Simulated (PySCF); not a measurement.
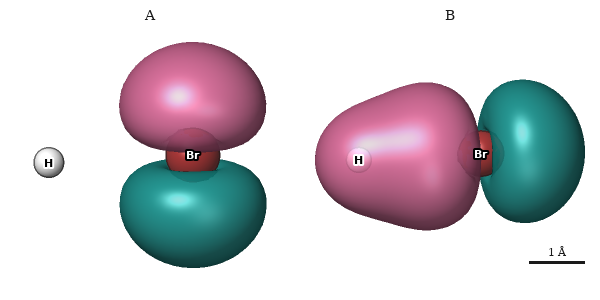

The picture shows: HBr (charge −1, doublet). Two frontier β-spin orbitals, each drawn at the value that holds 80 % of its norm (teal and pink are the two phases), in no order; of a degenerate pair one member is drawn.

Level of theory: PySCF 2.14.0, PBE0/def2-SVPD, non-relativistic Hamiltonian with scalar-relativistic core potentials where named, at a bond length of 2.299 Å.

### Label each orbital by symmetry, say whether it is occupied, and order them by energy.

Orbital B: σ, occupied in this spin, −1.99 eV; mainly on Br (85 %).
Orbital A: π, occupied in this spin, −1.53 eV; almost wholly on Br.
